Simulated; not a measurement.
# States layer by layer in 2H-MoTe₂ bilayer, 2H (AA')

The density of states of 2H-MoTe₂ bilayer, 2H (AA'), projected onto the atoms of each layer (PBEsol-D3(BJ), 24 × 24 k-points in the plane). Symbols along the top name the layers, the dashed line is the valence edge. The brightest or darkest 1 % of values share one colour.

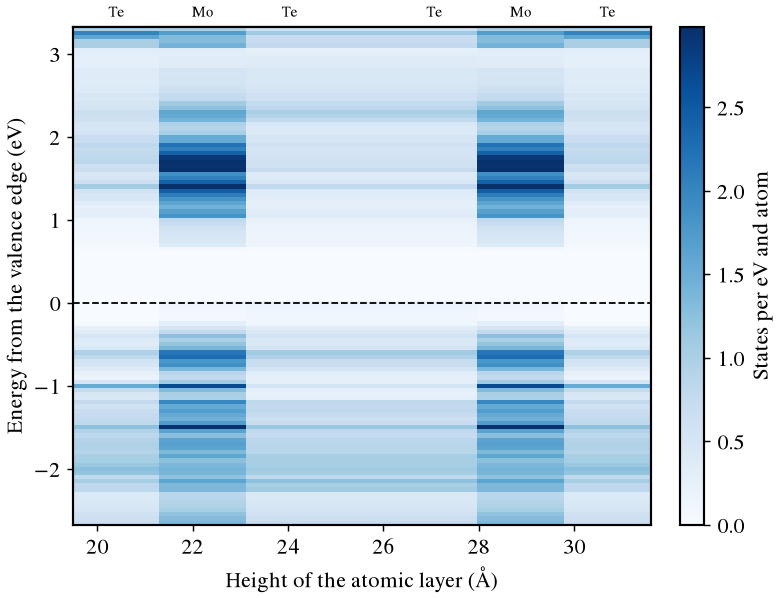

On this mesh of k-points the gap is 0.66 eV, and no layer has states in it. In the top 1 eV of the valence band the Mo layers at 22.2 and 28.9 Å have the most states per atom (0.91 per eV), in the lowest 1 eV of the conduction band the Mo layers at 22.2 and 28.9 Å (1.66). Spin–orbit coupling is left out.

Unless a measurement is named, the values are calculated.

The run (SCF, bands and DOS, PBEsol-D3(BJ), Te2Mo, 6 atoms, k-mesh 24×24×1, cutoff 420 eV) took 90 s on 4 threads of Arm Neoverse V2, shared host.
